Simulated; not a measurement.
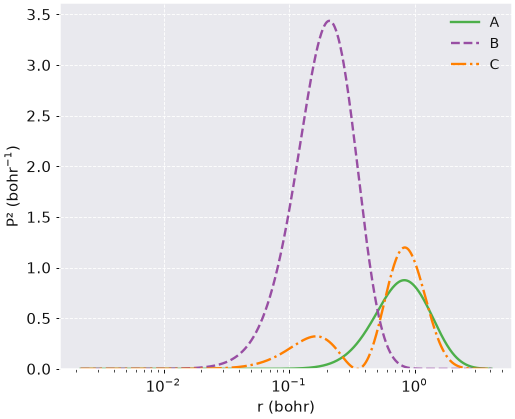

V with charge +3.5 in the configuration [Ar] 3d1.5 (3d: 1.5 up, 0 down). Method: non-relativistic Kohn-Sham, TPSS, spin-polarised, spherical densities, point nucleus; computed with the in-house radial solver.

The plot shows the radial probability densities P² of 3d up, 3p up and 2p up.

**Which curve belongs to which orbital?**

A is 3d up; B is 2p up; C is 3p up. 2p up: outer maximum at 0.209 bohr, ⟨r⟩ = 0.275 bohr, 0 nodes, eigenvalue −548.8 eV; 3p up: outer maximum at 0.835 bohr, ⟨r⟩ = 0.982 bohr, 1 node, eigenvalue −87.6 eV; 3d up: outer maximum at 0.828 bohr, ⟨r⟩ = 1.12 bohr, 0 nodes, eigenvalue −46.6 eV.

Run time: the run behind this took 0.09 s of wall time on one thread (processor not recorded).
